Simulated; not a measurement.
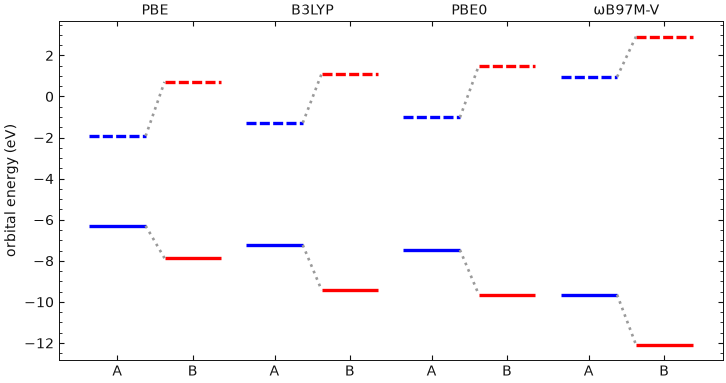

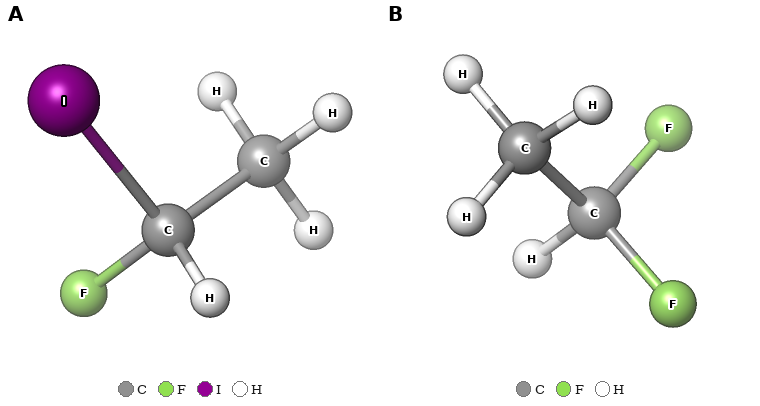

One change: A, C₂H₄FI (SMILES C[C@H](F)I), becomes B, C₂H₄F₂ (SMILES CC(F)F). I on C is replaced by F. HOMO (solid) and LUMO (dashed) computed in def2-TZVPP at PBE0-D4/def2-TZVP geometries, both minima by their frequencies, gas phase. Empty levels above zero depend strongly on the basis.

### What does the change do to HOMO and LUMO?

PBE: the HOMO falls by 1.58 eV, the LUMO rises by 2.63 eV, and the separation goes from 4.37 to 8.58 eV. B3LYP: the HOMO falls by 2.21 eV, the LUMO rises by 2.40 eV, and the separation goes from 5.95 to 10.55 eV. PBE0: the HOMO falls by 2.18 eV, the LUMO rises by 2.52 eV, and the separation goes from 6.45 to 11.15 eV. ωB97M-V: the HOMO falls by 2.43 eV, the LUMO rises by 1.96 eV, and the separation goes from 10.60 to 15.00 eV.

### Do the functionals agree on the effect?

They agree on the direction for both levels; the HOMO shift lies between −2.43 and −1.58 eV and the LUMO shift between 1.96 and 2.63 eV, while the separations themselves differ by up to 6.4 eV between functionals.

Note: core potentials past krypton; spin-orbit coupling is left out, and with I it can shift these values.
